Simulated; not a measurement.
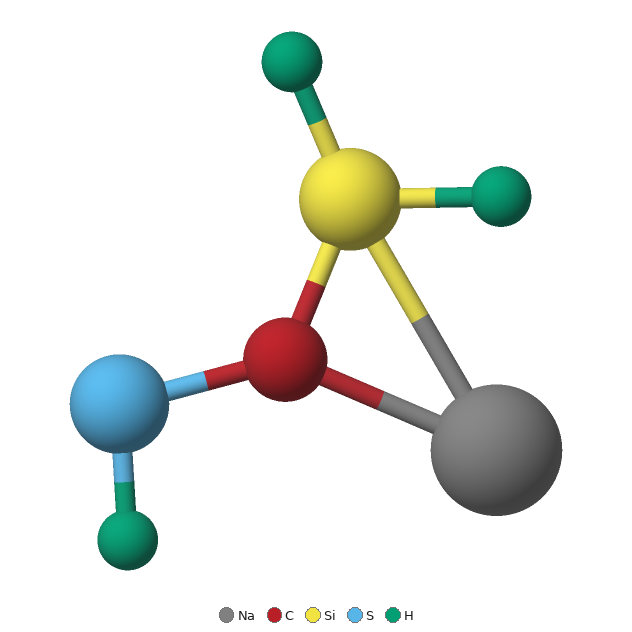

The geometry was computed by an optimisation with PBE0-D4/def2-TZVP. No frequency run is at hand to confirm it as a minimum. Method: RKS PBE0-D4/def2-TZVP.

Give the dipole moment at this level.

Answer. 7.65 D.

Give the dispersion correction at this level.

Answer. −14.6 kJ/mol.

Run time: the PBE0-D4/def2-TZVP run behind this (7 atoms in its input) took 17 s of wall time on 2 threads of AMD EPYC 9R45. The host was shared, so the time is rough. The program was a development build.
